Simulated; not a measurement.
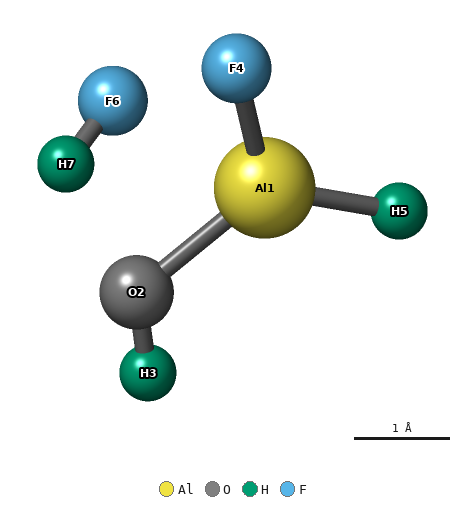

**Figure 1.** The input geometry (ball-and-stick view, seen at a tilt; atoms are numbered from 1 in the order of the input). Sticks mark near contacts.

# Run report: AlH3OF2, geometry relaxation

AlH3OF2, computed with RKS PBE0/def2-SVP.

It belongs to a series of runs on one base structure; here: end point A relaxed. Figures and captions count atoms from 1; the log counts them from 0 in places.

**The input**
```yaml
crystal:
  periodic: [false, false, false]
  atoms:
    - { symbol: Al, position_ang: [-0.071724, -0.244144, 0.022482] }
    - { symbol: O, position_ang: [-0.031602, -0.270439, 1.77553] }
    - { symbol: H, position_ang: [-0.828335, -0.420657, 2.288066] }
    - { symbol: F, position_ang: [1.415529, -0.29961, -0.707348] }
    - { symbol: H, position_ang: [-1.407408, -0.286268, -0.801528] }
    - { symbol: F, position_ang: [0.056967, 2.460078, 0.997097] }
    - { symbol: H, position_ang: [0.218073, 1.919539, 1.731501] }
basis:
  gaussian: { orbitals: def2-SVP }
hamiltonian:
  xc: pbe0
relax:
  f_tol: 0.03
  max_steps: 50
```

Run as:
```bash
dft run input.yaml --threads 1 --pin off --max-ram 2048MiB --backend cpu --events-out ev --progress --plain --runs-dir out
```

**What the program printed**
```
The last accepted step is kept in [file] (removed where the run ends without a failure and the disk answers)
Engine: dft, aarch64-unknown-linux-gnu
Functional definition: PBE0
  parameter a = 0.25
  parameter kappa = 0.804
  parameter beta = 0.06672455060314922
  exchange = (1 - a)*pbe_x(kappa = kappa, mu = beta*pi^2/3) + a*exact_x
  correlation = pbe_c(beta = beta)
746 factors; integrals over basis functions are off by at most 4.4e-4 eV
mean field evaluation 1: about -14104.7448 eV, gradient 6.3e1 eV
mean field evaluation 2: about -14093.0639 eV, gradient 1.0e2 eV
mean field evaluation 4: about -14111.3508 eV, gradient 4.4e0 eV
mean field evaluation 8: about -14111.3939 eV, gradient 2.9e-2 eV
mean field -14111.39392511 eV, -518.5841617013 hartree, gradient 2.0e-5 eV, S^2 0.000000; 0 other end points of the search recorded, 0 dependent functions left out
the calculation of the forces begins
reference -14111.39395374 eV, -518.5841627535 hartree; 21, 21 occupied and 54, 54 virtual orbitals, 746 factors
relax step   1: F+E_penalty+E_count = -14111.39392511 eV  Δ(F+E_penalty+E_count) = +0.000e0 eV  max|allowed force component| = 1.052e0 eV/Å  Δτ_max = 0.0000 Å  (24 SCF iters, accepted)
these checks for a lower state are left out or cut short: starts, cluster_reference, orbital_swaps, neighbouring_geometries, increment
746 factors; integrals over basis functions are off by at most 4.2e-4 eV
mean field evaluation 16: about -14111.5779 eV, gradient 1.7e-1 eV
mean field -14111.59409059 eV, -518.5915176473 hartree, gradient 1.3e-5 eV, S^2 0.000000; 0 other end points of the search recorded, 0 dependent functions left out
[... from here on the field's lines of each further geometry are left out, up to the last ...]
relax step   2: F+E_penalty+E_count = -14111.59409059 eV  Δ(F+E_penalty+E_count) = -2.002e-1 eV  max|allowed force component| = 5.012e-1 eV/Å  Δτ_max = 0.1991 Å  (28 SCF iters, accepted)
relax step   3: F+E_penalty+E_count = -14111.74640802 eV  Δ(F+E_penalty+E_count) = -1.523e-1 eV  max|allowed force component| = 6.469e-1 eV/Å  Δτ_max = 0.1945 Å  (28 SCF iters, accepted)
relax step   4: F+E_penalty+E_count = -14111.93139916 eV  Δ(F+E_penalty+E_count) = -1.850e-1 eV  max|allowed force component| = 7.827e-1 eV/Å  Δτ_max = 0.1992 Å  (28 SCF iters, accepted)
relax step   5: F+E_penalty+E_count = -14111.98184804 eV  Δ(F+E_penalty+E_count) = -5.045e-2 eV  max|allowed force component| = 1.104e0 eV/Å  Δτ_max = 0.0826 Å  (27 SCF iters, accepted)
relax step   6: F+E_penalty+E_count = -14112.03360315 eV  Δ(F+E_penalty+E_count) = -5.176e-2 eV  max|allowed force component| = 4.723e-1 eV/Å  Δτ_max = 0.0633 Å  (27 SCF iters, accepted)
relax step   7: F+E_penalty+E_count = -14111.91179144 eV  Δ(F+E_penalty+E_count) = +1.218e-1 eV  max|allowed force component| = 4.116e0 eV/Å  Δτ_max = 0.1844 Å  (33 SCF iters, rejected (line search))
relax step   8: F+E_penalty+E_count = -14112.10609956 eV  Δ(F+E_penalty+E_count) = -7.250e-2 eV  max|allowed force component| = 4.873e-1 eV/Å  Δτ_max = 0.0884 Å  (27 SCF iters, accepted)
relax step   9: F+E_penalty+E_count = -14112.20708223 eV  Δ(F+E_penalty+E_count) = -1.010e-1 eV  max|allowed force component| = 8.077e-1 eV/Å  Δτ_max = 0.0976 Å  (27 SCF iters, accepted)
relax step  10: F+E_penalty+E_count = -14112.27503427 eV  Δ(F+E_penalty+E_count) = -6.795e-2 eV  max|allowed force component| = 3.707e0 eV/Å  Δτ_max = 0.1428 Å  (31 SCF iters, accepted)
relax step  11: F+E_penalty+E_count = -14112.61762376 eV  Δ(F+E_penalty+E_count) = -3.426e-1 eV  max|allowed force component| = 1.200e0 eV/Å  Δτ_max = 0.1999 Å  (32 SCF iters, accepted)
relax step  12: F+E_penalty+E_count = -14112.68336919 eV  Δ(F+E_penalty+E_count) = -6.575e-2 eV  max|allowed force component| = 1.692e0 eV/Å  Δτ_max = 0.1993 Å  (31 SCF iters, accepted)
relax step  13: F+E_penalty+E_count = -14112.75193940 eV  Δ(F+E_penalty+E_count) = -6.857e-2 eV  max|allowed force component| = 9.427e-1 eV/Å  Δτ_max = 0.0956 Å  (25 SCF iters, accepted)
relax step  14: F+E_penalty+E_count = -14112.77486712 eV  Δ(F+E_penalty+E_count) = -2.293e-2 eV  max|allowed force component| = 4.744e-1 eV/Å  Δτ_max = 0.0721 Å  (27 SCF iters, accepted)
relax step  15: F+E_penalty+E_count = -14112.78787750 eV  Δ(F+E_penalty+E_count) = -1.301e-2 eV  max|allowed force component| = 8.457e-1 eV/Å  Δτ_max = 0.0953 Å  (26 SCF iters, accepted)
relax step  16: F+E_penalty+E_count = -14112.82096592 eV  Δ(F+E_penalty+E_count) = -3.309e-2 eV  max|allowed force component| = 3.204e-1 eV/Å  Δτ_max = 0.1333 Å  (27 SCF iters, accepted)
relax step  17: F+E_penalty+E_count = -14112.82742204 eV  Δ(F+E_penalty+E_count) = -6.456e-3 eV  max|allowed force component| = 5.629e-2 eV/Å  Δτ_max = 0.0485 Å  (27 SCF iters, accepted)
relax step  18: F+E_penalty+E_count = -14112.82715310 eV  Δ(F+E_penalty+E_count) = +2.689e-4 eV  max|allowed force component| = 8.179e-2 eV/Å  Δτ_max = 0.0308 Å  (27 SCF iters, rejected (line search))
the calculation of the forces begins
reference -14112.82802920 eV, -518.6368640548 hartree; 21, 21 occupied and 54, 54 virtual orbitals, 748 factors
relax step  19: F+E_penalty+E_count = -14112.82799978 eV  Δ(F+E_penalty+E_count) = -5.777e-4 eV  max|allowed force component| = 2.532e-2 eV/Å  Δτ_max = 0.0154 Å  (27 SCF iters, accepted)
```

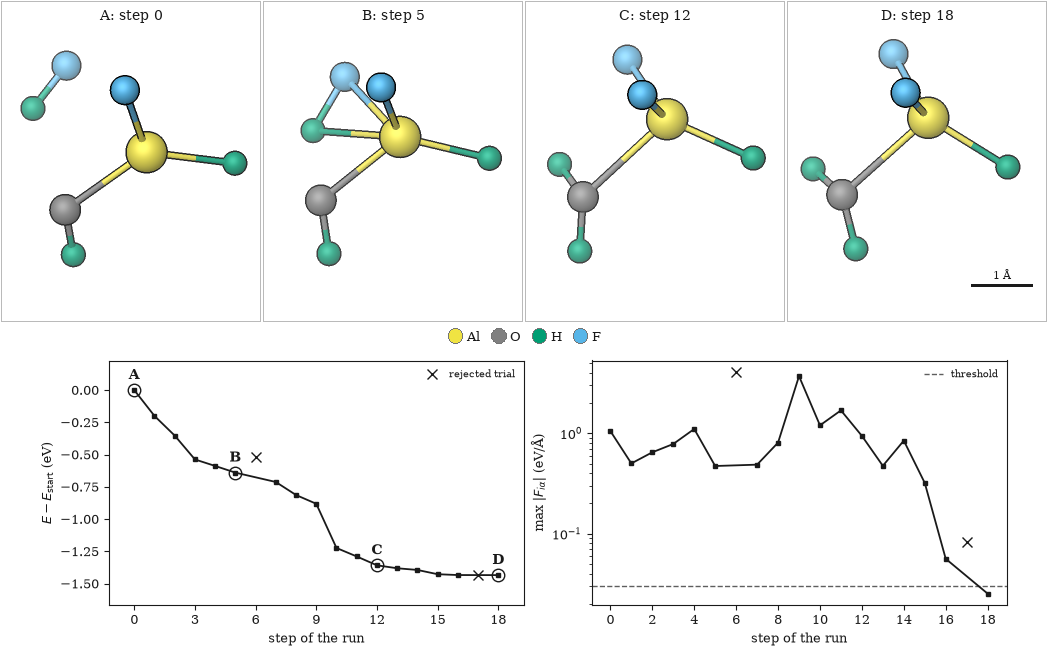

**Figure 2.** Frames of the relaxation (ball-and-stick view, seen at a tilt) above the curves, on which the letters mark them (the first geometry is step 0 here and step 1 in the log).

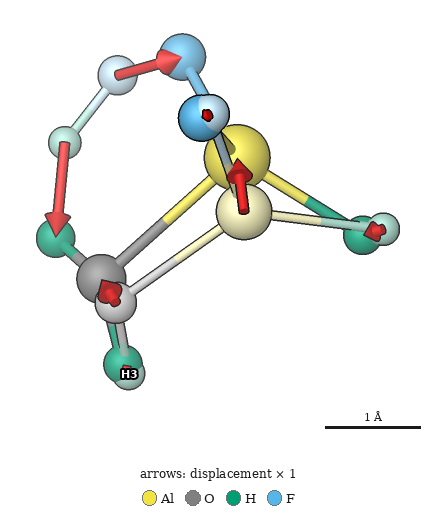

**Figure 3.** Start (faint) and end (solid) with the displacements as red arrows, at true length (ball-and-stick view, seen at a tilt). The two geometries are laid on each other by the best rigid fit. The largest move after the best rigid fit is that of H7, 1.05 Å. Largest moves by element: H 1.05 Å, F 0.90 Å, Al 0.69 Å, O 0.41 Å. Distances before and after: F6–H7 0.926 → 2.328 Å, O2–H7 2.205 → 0.971 Å, Al1–F6 2.877 → 1.684 Å, Al1–O2 1.754 → 1.979 Å. New bonds form: Al1–F6 (2.88 → 1.68 Å), O2–H7 (2.20 → 0.97 Å). Bonds break: F6–H7 (0.93 → 2.33 Å). Among the angles that change: O2–Al1–H5 122.9° → 103.0°, O2–Al1–F4 114.8° → 103.4°, F4–Al1–H5 122.1° → 119.0°. Over 18 geometry steps the energy falls by 1.434 eV. The largest force component goes from 1.1 to 0.025 eV/Å. The line search rejected the trial steps at points 6, 17 (counted from 0) and went back. (Atoms are counted from 1 in the order of the input.)

```
748 factors; integrals over basis functions are off by at most 1.2e-3 eV
mean field -14112.82799978 eV, -518.6368629735 hartree, gradient 1.1e-5 eV, S^2 0.000000; 1 other end points of the search recorded, 0 dependent functions left out
the calculation of the forces begins
reference -14112.82802920 eV, -518.6368640548 hartree; 21, 21 occupied and 54, 54 virtual orbitals, 748 factors
Total energy: -14112.82802920 eV, -518.6368640548 hartree
Atom 0 at     0.000766     0.454910    -0.095817 Å, force    -0.005635    -0.004824    -0.004089 eV/Å
Atom 1 at    -0.033383     0.106190     1.851680 Å, force    -0.005546    -0.007910     0.025324 eV/Å
Atom 2 at    -0.768637    -0.383616     2.243302 Å, force     0.008595     0.011285    -0.013013 eV/Å
Atom 3 at     1.427078    -0.255452    -0.590631 Å, force    -0.006791    -0.005800    -0.007770 eV/Å
Atom 4 at    -1.370631    -0.153871    -0.591395 Å, force     0.016453     0.001651     0.002572 eV/Å
Atom 5 at     0.096934     2.105634     0.225576 Å, force    -0.003615     0.007069     0.006620 eV/Å
Atom 6 at    -0.000628     0.984703     2.263084 Å, force    -0.003461    -0.001471    -0.009644 eV/Å
Dipole moment:    -0.500570    -0.172429     0.984330 e Å
```

**Trajectory as extended XYZ (Å, eV, eV/Å), 19 frames, from step=1 to step=19**
```
7
Properties=species:S:1:pos:R:3:forces:R:3 step=1 energy=-14111.39393
Al   -0.0717   -0.2441    0.0225   -0.0333   0.3604   1.0522
O    -0.0316   -0.2704    1.7755    0.0864   0.2892  -0.9280
H    -0.8283   -0.4207    2.2881   -0.0672  -0.0387   0.0194
F     1.4155   -0.2996   -0.7073   -0.0114  -0.0060  -0.0177
H    -1.4074   -0.2863   -0.8015    0.0496  -0.0287  -0.0113
F     0.0570    2.4601    0.9971   -0.0412  -0.1874  -0.3222
H     0.2181    1.9195    1.7315    0.0171  -0.3888   0.2076
7
Properties=species:S:1:pos:R:3:forces:R:3 step=2 energy=-14111.59409
Al   -0.0675   -0.1169    0.0517    0.0256   0.3644   0.4294
O    -0.0225   -0.1813    1.7864   -0.1129   0.1785  -0.1231
H    -0.8132   -0.3862    2.2945    0.0949  -0.0472  -0.0231
F     1.4122   -0.2671   -0.6869   -0.0248   0.0764   0.0039
H    -1.3950   -0.2475   -0.7794    0.0345   0.0517   0.0219
F     0.0520    2.2733    0.9282    0.0009  -0.1390  -0.5012
H     0.1855    1.7843    1.7113   -0.0182  -0.4847   0.1923
7
Properties=species:S:1:pos:R:3:forces:R:3 step=3 energy=-14111.74641
Al   -0.0701   -0.0464    0.1067    0.1454   0.5124  -0.1507
O    -0.0307   -0.1717    1.8350   -0.1758   0.3752   0.0270
H    -0.8139   -0.4257    2.3326    0.1077  -0.0393   0.0233
F     1.4111   -0.1505   -0.6379   -0.0093  -0.0489   0.0137
H    -1.3912   -0.1702   -0.7326   -0.0105  -0.0088   0.0475
F     0.1240    2.1793    0.8094   -0.1050  -0.6469  -0.2057
H     0.1223    1.6437    1.5926    0.0475  -0.1437   0.2450
7
Properties=species:S:1:pos:R:3:forces:R:3 step=4 energy=-14111.93140
Al   -0.0634    0.0536    0.1270    0.1463   0.3856  -0.7827
O    -0.0358   -0.0897    1.8552   -0.2217   0.1370   0.5311
H    -0.8002   -0.4071    2.3446    0.1316  -0.0547   0.0802
F     1.4168   -0.0943   -0.6149    0.0394  -0.1536  -0.0207
H    -1.3830   -0.1147   -0.7068   -0.0363  -0.0601   0.0489
F     0.1178    1.9963    0.7312   -0.0613   0.0386  -0.4372
H     0.0994    1.5145    1.5695    0.0021  -0.2928   0.5805
7
Properties=species:S:1:pos:R:3:forces:R:3 step=5 energy=-14111.98185
Al   -0.0554    0.1351    0.1167    0.3930  -0.3473  -1.1041
O    -0.0449   -0.0313    1.8580   -0.2302   0.1331   0.6171
H    -0.7790   -0.4190    2.3446    0.1610   0.0048   0.0679
F     1.4289   -0.1249   -0.6180   -0.3023  -0.0206   0.1378
H    -1.3825   -0.1081   -0.6923    0.0006   0.0123   0.0392
F     0.1170    1.9444    0.7104    0.0167   0.5745  -0.1482
H     0.0674    1.4622    1.5864   -0.0388  -0.3569   0.3904
7
Properties=species:S:1:pos:R:3:forces:R:3 step=6 energy=-14112.03360
Al   -0.0445    0.1506    0.0872   -0.3133   0.0745  -0.3766
O    -0.0524    0.0228    1.8554    0.1783   0.1924   0.1968
H    -0.7436   -0.4085    2.3487   -0.2554  -0.1898   0.3738
F     1.4158   -0.1553   -0.6152    0.4120  -0.1504  -0.2122
H    -1.3779   -0.1079   -0.7080    0.0209   0.0067   0.0460
F     0.1158    1.9445    0.7254    0.0184   0.4723  -0.1688
H     0.0385    1.4123    1.6122   -0.0609  -0.4058   0.1409
7
Properties=species:S:1:pos:R:3:forces:R:3 step=7 energy=-14111.91179 accepted=F
Al   -0.0141    0.2148   -0.0017   -0.2942   1.1251   0.5226
O    -0.0626    0.1759    1.8522   -1.9456  -4.1159   2.1614
H    -0.6977   -0.4091    2.4314    1.9429   2.1244  -1.6352
F     1.4308   -0.2411   -0.6542    0.3364  -0.1459  -0.1262
H    -1.3703   -0.0983   -0.7405    0.0923  -0.0119   0.0591
F     0.1127    1.9582    0.7529    0.1423   0.7802  -1.8756
H    -0.0473    1.2580    1.6657   -0.2740   0.2439   0.8939
7
Properties=species:S:1:pos:R:3:forces:R:3 step=8 energy=-14112.10610
Al   -0.0341    0.1850    0.0505    0.1799   0.3372  -0.0618
O    -0.0639    0.0661    1.8662    0.2956   0.3613  -0.3265
H    -0.7236   -0.3961    2.3776   -0.2528  -0.0557   0.3269
F     1.4359   -0.1921   -0.6403   -0.1228  -0.0138   0.0780
H    -1.3771   -0.1045   -0.7141    0.0329   0.0019   0.0312
F     0.1139    1.9622    0.7246   -0.0457  -0.1437  -0.1484
H     0.0003    1.3380    1.6412   -0.0872  -0.4873   0.1005
7
Properties=species:S:1:pos:R:3:forces:R:3 step=9 energy=-14112.20708
Al   -0.0199    0.2366    0.0197    0.1216   0.4216  -0.1120
O    -0.0684    0.1126    1.8667   -0.1718  -0.6259   0.1830
H    -0.7127   -0.3792    2.4034    0.3199   0.5626  -0.1750
F     1.4401   -0.2115   -0.6471   -0.0938  -0.0087   0.0807
H    -1.3710   -0.1013   -0.7116    0.0448  -0.0002   0.0307
F     0.1096    1.9542    0.7098    0.0345   0.1633  -0.8077
H    -0.0262    1.2471    1.6650   -0.2552  -0.5129   0.8004
7
Properties=species:S:1:pos:R:3:forces:R:3 step=10 energy=-14112.27503
Al   -0.0040    0.3037   -0.0182    0.1207   0.4672  -0.3335
O    -0.0784    0.1580    1.8728    0.3088  -3.7071   0.2162
H    -0.6888   -0.3460    2.4237   -0.0171   0.5968   0.0621
F     1.4429   -0.2344   -0.6511   -0.1262   0.0094   0.1251
H    -1.3629   -0.0965   -0.7093    0.0725  -0.0095   0.0570
F     0.1051    1.9527    0.6664    0.1217   0.4423  -1.3887
H    -0.0625    1.1211    1.7214   -0.4803   2.2008   1.2617
7
Properties=species:S:1:pos:R:3:forces:R:3 step=11 energy=-14112.61762
Al   -0.0565    0.4383   -0.1063    0.9033  -0.8304   0.1514
O    -0.0523    0.0995    1.7918   -0.3618   0.4493   0.8679
H    -0.6090   -0.3879    2.4262    0.2918   0.4554  -0.4050
F     1.3988   -0.3202   -0.4874   -0.3436   0.3827  -0.2087
H    -1.3525   -0.0942   -0.7538   -0.4030   0.0360  -0.2702
F     0.0641    2.0189    0.5158    0.0308   0.7067  -0.4444
H    -0.0411    1.1041    1.9194   -0.1176  -1.1999   0.3090
7
Properties=species:S:1:pos:R:3:forces:R:3 step=12 energy=-14112.68337
Al   -0.0265    0.3877   -0.0146   -0.1459   0.0046  -1.6919
O    -0.0762    0.0620    1.8623    0.0699  -0.0338   0.3354
H    -0.7035   -0.3494    2.4721    0.0025   0.0018  -0.1964
F     1.4221   -0.2073   -0.6088   -0.1027  -0.1292   0.2841
H    -1.3563   -0.0949   -0.7782    0.2402  -0.0039   0.4389
F     0.0953    2.0469    0.3210   -0.0694  -0.1359   0.4003
H    -0.0034    1.0134    2.0520    0.0054   0.2964   0.4296
7
Properties=species:S:1:pos:R:3:forces:R:3 step=13 energy=-14112.75194
Al   -0.0365    0.4489   -0.0874    0.0305  -0.9427  -0.6835
O    -0.0688    0.0686    1.8310    0.2861   0.3925  -0.0242
H    -0.6525   -0.3522    2.4551   -0.4891  -0.6250   0.1744
F     1.4062   -0.2632   -0.5459   -0.0619   0.0646   0.0288
H    -1.3533   -0.1000   -0.7740    0.0182   0.0760   0.1414
F     0.0828    2.0596    0.3259    0.0096   0.6393   0.2272
H    -0.0264    0.9969    2.1010    0.2066   0.3954   0.1358
7
Properties=species:S:1:pos:R:3:forces:R:3 step=14 energy=-14112.77487
Al   -0.0365    0.4222   -0.0893    0.1103  -0.3692  -0.2978
O    -0.0446    0.0809    1.8440    0.3261   0.0444  -0.2445
H    -0.6740   -0.3395    2.4222   -0.4744  -0.4271   0.2785
F     1.4138   -0.2625   -0.5555   -0.0468   0.0300  -0.0291
H    -1.3621   -0.1046   -0.7676    0.0125   0.0397   0.1137
F     0.0737    2.0363    0.3936   -0.0143   0.3215  -0.0370
H    -0.0186    1.0257    2.0583    0.0866   0.3607   0.2162
7
Properties=species:S:1:pos:R:3:forces:R:3 step=15 energy=-14112.78788
Al   -0.0324    0.4145   -0.0965    0.1630  -0.0703  -0.1131
O    -0.0201    0.0839    1.8595   -0.8457  -0.2355   0.7030
H    -0.7411   -0.3387    2.3848    0.7542   0.3808  -0.6240
F     1.4275   -0.2483   -0.5753   -0.1478   0.0252   0.0213
H    -1.3700   -0.1179   -0.7559    0.0693  -0.0114   0.1597
F     0.0547    2.0429    0.3508    0.0002   0.1660  -0.0631
H     0.0329    1.0221    2.1384    0.0067  -0.2547  -0.0838
7
Properties=species:S:1:pos:R:3:forces:R:3 step=16 energy=-14112.82097
Al   -0.0138    0.4473   -0.0982   -0.0110  -0.0471  -0.1203
O    -0.0424    0.0945    1.8452   -0.3000  -0.0725   0.3204
H    -0.7596   -0.3768    2.3049    0.2751   0.1471  -0.2657
F     1.4330   -0.2414   -0.5696   -0.0596  -0.0295  -0.0086
H    -1.3794   -0.1419   -0.6485    0.0992   0.0121   0.0675
F     0.0879    2.0957    0.2330   -0.0223   0.0329   0.0488
H     0.0259    0.9810    2.2390    0.0185  -0.0430  -0.0421
7
Properties=species:S:1:pos:R:3:forces:R:3 step=17 energy=-14112.82742
Al   -0.0029    0.4521   -0.0982   -0.0170  -0.0179   0.0057
O    -0.0352    0.1052    1.8482   -0.0192  -0.0563   0.0352
H    -0.7624   -0.3828    2.2569    0.0140   0.0130  -0.0261
F     1.4291   -0.2531   -0.5834   -0.0116  -0.0172  -0.0272
H    -1.3754   -0.1509   -0.6033    0.0463   0.0101   0.0065
F     0.0968    2.1000    0.2374   -0.0107   0.0311  -0.0055
H     0.0015    0.9881    2.2482   -0.0017   0.0371   0.0113
7
Properties=species:S:1:pos:R:3:forces:R:3 step=18 energy=-14112.82715 accepted=F
Al    0.0053    0.4484   -0.0869   -0.0073   0.0132  -0.0818
O    -0.0321    0.1025    1.8619    0.0354   0.0096  -0.0315
H    -0.7739   -0.3768    2.2532   -0.0107   0.0019  -0.0015
F     1.4232   -0.2546   -0.6135    0.0226  -0.0062   0.0412
H    -1.3594   -0.1533   -0.5977   -0.0415  -0.0204   0.0198
F     0.0961    2.0989    0.2417    0.0099   0.0008   0.0351
H    -0.0076    0.9934    2.2471   -0.0086   0.0011   0.0188
7
Properties=species:S:1:pos:R:3:forces:R:3 step=19 energy=-14112.82800
Al    0.0008    0.4549   -0.0958   -0.0056  -0.0048  -0.0041
O    -0.0334    0.1062    1.8517   -0.0055  -0.0079   0.0253
H    -0.7686   -0.3836    2.2433    0.0086   0.0113  -0.0130
F     1.4271   -0.2555   -0.5906   -0.0068  -0.0058  -0.0078
H    -1.3706   -0.1539   -0.5914    0.0165   0.0017   0.0026
F     0.0969    2.1056    0.2256   -0.0036   0.0071   0.0066
H    -0.0006    0.9847    2.2631   -0.0035  -0.0015  -0.0096
```

**Key numbers**

```tsv
quantity	value
outcome	converged
total energy	−14112.8280 eV
mean-field energy	−14112.8280 eV
largest force (length of the vector) at the end	0.027 eV/Å
hardware	1 thread of Arm Neoverse V2, 24 GiB of memory available, shared host
wall time	40 s
peak memory	0.16 GiB
```
